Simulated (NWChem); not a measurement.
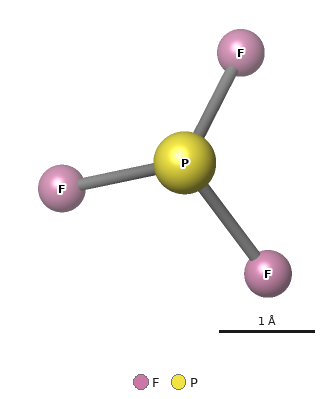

**Figure 1.** The structure (ball-and-stick view, seen on its broad side).

## Run report: PF$_{3}$, single-point calculation

The run: single-point calculation of PF$_{3}$. Method and program: B3LYP/cc-pVDZ, RKS (NWChem 7.3.0).

### The input
```
echo
start mymol
title "F3P"
memory 2200 mb

geometry units bohr noautosym nocenter noautoz
  F    0.41267839  -3.35347019 -11.03063375
  P    0.47400000  -0.59845737  -9.92338652
  F    3.42454279  -0.26282311  -9.87489615
  F    0.11612367  -1.31878317  -7.06453325
end

basis spherical bse
  F library cc-pVDZ
  P library cc-pVDZ
end

dft
  xc b3lyp
  grid fine
  convergence energy 1e-08
  maxiter 100
  mulliken
  print low
end

task dft energy
```

Run on 1 thread of Intel Xeon (Granite Rapids), 16 GiB of memory available, shared host.

Command:
```bash
nwchem mymol.nw > mymol.out
```

### Output
```
============================== echo of input deck ==============================
echo
start mymol
title "F3P"
memory 2200 mb

geometry units bohr noautosym nocenter noautoz
  F    0.41267839  -3.35347019 -11.03063375
  P    0.47400000  -0.59845737  -9.92338652
  F    3.42454279  -0.26282311  -9.87489615
  F    0.11612367  -1.31878317  -7.06453325
end

basis spherical bse
  F library cc-pVDZ
  P library cc-pVDZ
end

dft
  xc b3lyp
  grid fine
  convergence energy 1e-08
  maxiter 100
  mulliken
  print low
end

task dft energy
================================================================================

             Northwest Computational Chemistry Package (NWChem) 7.3.0
             --------------------------------------------------------

           Job information
           ---------------

    nwchem branch   = 7.3.0
    use scalapack   = T
    input           = mymol.nw
    prefix          = mymol.
    data base       = ./mymol.db
    status          = startup
    nproc           =        1

           Memory information
           ------------------

    heap     =     72089600 doubles =      550.0 Mbytes
    stack    =     72089597 doubles =      550.0 Mbytes
    global   =    144179200 doubles =     1100.0 Mbytes (distinct from heap & stack)
    total    =    288358397 doubles =     2200.0 Mbytes
    verify   = yes
    hardfail = no

           Directory information
           ---------------------

  0 permanent = .
  0 scratch   = .

                                NWChem Input Module
                                -------------------

                                        F3P
                                        ---

                             Geometry "geometry" -> ""
                             -------------------------

 Output coordinates in a.u. (scale by  1.000000000 to convert to a.u.)

  No.       Tag          Charge          X              Y              Z
 ---- ---------------- ---------- -------------- -------------- --------------
    1 F                    9.0000     0.41267839    -3.35347019   -11.03063375
    2 P                   15.0000     0.47400000    -0.59845737    -9.92338652
    3 F                    9.0000     3.42454279    -0.26282311    -9.87489615
    4 F                    9.0000     0.11612367    -1.31878317    -7.06453325

      Atomic Mass
      -----------

      F                 18.998400
      P                 30.973760

 Effective nuclear repulsion energy (a.u.)     190.7619552369

            Nuclear Dipole moment (a.u.)
            ----------------------------
        X                 Y               Z
 ---------------- ---------------- ----------------
    42.6901036500   -53.3925487800  -400.5813661500

            XYZ format geometry
            -------------------
     4
 geometry
 F                     0.21838002    -1.77458013    -5.83716042
 P                     0.25083002    -0.31669002    -5.25123038
 F                     1.81219013    -0.13908001    -5.22557038
 F                     0.06145000    -0.69787005    -3.73839027

 ==============================================================================
                                internuclear distances
 ------------------------------------------------------------------------------
       center one      |      center two      | atomic units |       a.u.
 ------------------------------------------------------------------------------
    2 P                |   1 F                |     2.96982  |     2.96982
    3 F                |   2 P                |     2.96997  |     2.96997
    4 F                |   2 P                |     2.96985  |     2.96985
 ------------------------------------------------------------------------------
                         number of included internuclear distances:          3
 ==============================================================================

 ==============================================================================
                                 internuclear angles
 ------------------------------------------------------------------------------
        center 1       |       center 2       |       center 3       |  degrees
 ------------------------------------------------------------------------------
    1 F                |   2 P                |   3 F                |    97.55
    1 F                |   2 P                |   4 F                |    97.55
    3 F                |   2 P                |   4 F                |    97.55
 ------------------------------------------------------------------------------
                            number of included internuclear angles:          3
 ==============================================================================

                      Basis "ao basis" -> "" (spherical)
                      -----
  [basis functions not shown]

 Summary of "ao basis" -> "" (spherical)
 ------------------------------------------------------------------------------
       Tag                 Description            Shells   Functions and Types
 ---------------- ------------------------------  ------  ---------------------
 F                          cc-pVDZ                  6       14   3s2p1d
 P                          cc-pVDZ                  8       18   4s3p1d

                                 NWChem DFT Module
                                 -----------------

                                        F3P

  Caching 1-el integrals
   Time after variat. SCF:      0.5

     ---------------------------------------------
      Total Density - Mulliken Population Analysis
     ---------------------------------------------

    Atom       Charge   Shell Charges
 -----------   ------   -------------------------------------------------------
    1 F    9     9.49   2.00  0.91  1.00  3.47  2.11  0.00
    2 P   15    13.52   2.00  2.01  0.88  0.82  6.00  0.98  0.52  0.30
    3 F    9     9.49   2.00  0.91  1.00  3.47  2.11  0.00
    4 F    9     9.49   2.00  0.91  1.00  3.47  2.11  0.00
   Time prior to 1st pass:      0.5

           Memory utilization after 1st SCF pass:
           Heap Space remaining (MW):       37.39            37388632
          Stack Space remaining (MW):       72.09            72089148

   convergence    iter        energy       DeltaE   RMS-Dens  Diis-err    time
 ---------------- ----- ----------------- --------- --------- ---------  ------
 d= 0,ls=0.0,diis     1   -640.8724542684 -8.32D+02  2.10D-02  9.85D-01     1.3
 d= 0,ls=0.0,diis     2   -640.8174491989  5.50D-02  1.04D-02  1.79D+00     2.0
 d= 0,ls=0.0,diis     3   -640.9727627157 -1.55D-01  1.54D-03  3.24D-02     2.8
 d= 0,ls=0.0,diis     4   -640.9750643271 -2.30D-03  3.29D-04  9.12D-04     3.5
 d= 0,ls=0.0,diis     5   -640.9751409413 -7.66D-05  2.09D-05  1.09D-06     4.3
 d= 0,ls=0.0,diis     6   -640.9751410578 -1.16D-07  3.61D-06  3.22D-08     5.1
 d= 0,ls=0.0,diis     7   -640.9751410616 -3.81D-09  9.42D-07  1.10D-08     5.9

         Total DFT energy =     -640.975141061563
      One electron energy =    -1269.089266173676
           Coulomb energy =      492.164612433194
    Exchange-Corr. energy =      -54.812442558031
 Nuclear repulsion energy =      190.761955236950

 Numeric. integr. density =       42.000000416691

     Total iterative time =      5.4s

     ---------------------------------------------
      Total Density - Mulliken Population Analysis
     ---------------------------------------------

    Atom       Charge   Shell Charges
 -----------   ------   -------------------------------------------------------
    1 F    9     9.26   2.01  0.90  1.01  3.35  2.00  0.01
    2 P   15    14.21   2.00  2.02  1.02  0.68  6.01  1.42  0.54  0.51
    3 F    9     9.26   2.01  0.90  1.01  3.35  2.00  0.01
    4 F    9     9.26   2.01  0.90  1.01  3.35  2.00  0.01

     -------------------------------------------
      Total Density - Lowdin Population Analysis
     -------------------------------------------

    Atom       Charge   Shell Charges
 -----------   ------   -------------------------------------------------------
    1 F    9     9.14   1.92  0.94  0.89  3.22  2.16  0.01
    2 P   15    14.59   2.00  1.80  0.96  0.81  5.93  1.40  0.92  0.78
    3 F    9     9.14   1.92  0.94  0.89  3.22  2.16  0.01
    4 F    9     9.14   1.92  0.94  0.89  3.22  2.16  0.01

 Task  times  cpu:        5.9s     wall:        5.9s
 Total times  cpu:        5.9s     wall:        5.9s
```

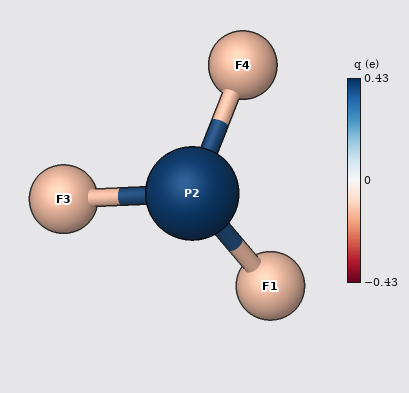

**Figure 2.** Löwdin charges, as the colour of each atom (ball-and-stick view, seen at a tilt; atoms are numbered from 1 in the order of the input). By element: F −0.14 and P +0.41 e.

### Summary

```json
{"quantity": "outcome", "value": "converged"}
{"quantity": "total energy", "value": "−640.975141 hartree"}
{"quantity": "wall time", "value": "6.6 s"}
{"quantity": "peak memory", "value": "0.11 GiB"}
```
